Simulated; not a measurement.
# Bi on one face of an Ag slab

An Ag(111) slab of 4 atomic planes with 0.25 of a monolayer of Bi on its upper face alone (a = 2.934 Å in the plane for the 1 × 1 cell; the run's own cell, to which the k-points belong, is 2 × 2). Each panel weighs the states by their share in the outer region on that side and the vacuum beyond, unfolded onto the zone of the 1 × 1 surface cell. Calculated with the PBE functional (a plane-wave cutoff of 420 eV and 6 × 6 × 1 k-points). Zero is the Fermi level.

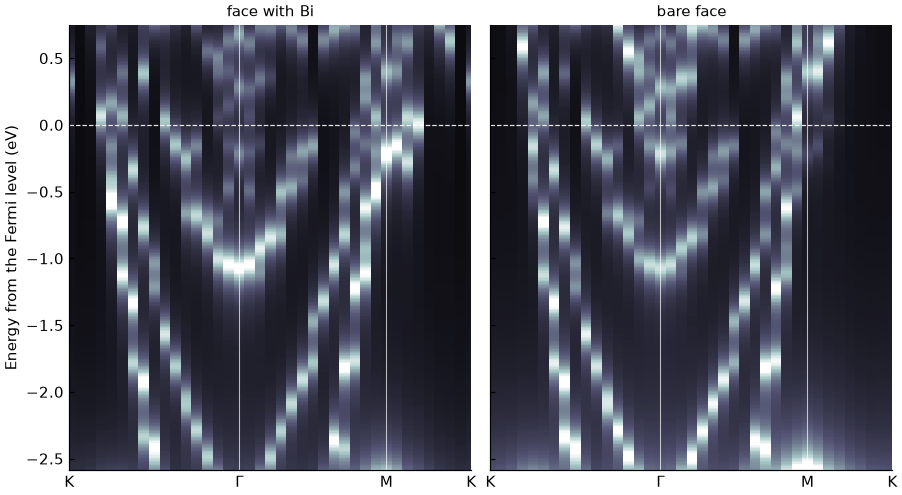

Some levels keep to one side. This one, for example, has over 60 % of the weight in the outer layers of one face and under 10 % in those of the other:

| held by | point | energy (eV) | share there (%) | share at the other face (%) |
| --- | --- | --- | --- | --- |
| face with Bi | M | −0.22 | 72 | 9 |

The region with Bi holds one atomic plane of Ag and that of the other face two, so Ag's own bands carry less weight in the former. For comparison, half of the levels shown have more than 33 % of their weight in the outer layers with Bi and more than 42 % in those of the other face. In so thin a slab bulk bands appear as separate lines too, which reach both faces. For this picture levels are drawn 160 meV wide (full width at half height); bright means much weight. Each panel has its own colour scale. Spin–orbit coupling is left out. It splits the 6p states of Bi by over 1 eV, so the real states there look different.

Measured cost: 8.8 s on 1 × NVIDIA GB200 with 8 threads of Arm Neoverse V2, shared host (SCF, states at listed k-points and DOS, PBE, Ag16Bi, 17 atoms, k-mesh 6×6×1, cutoff 420 eV).
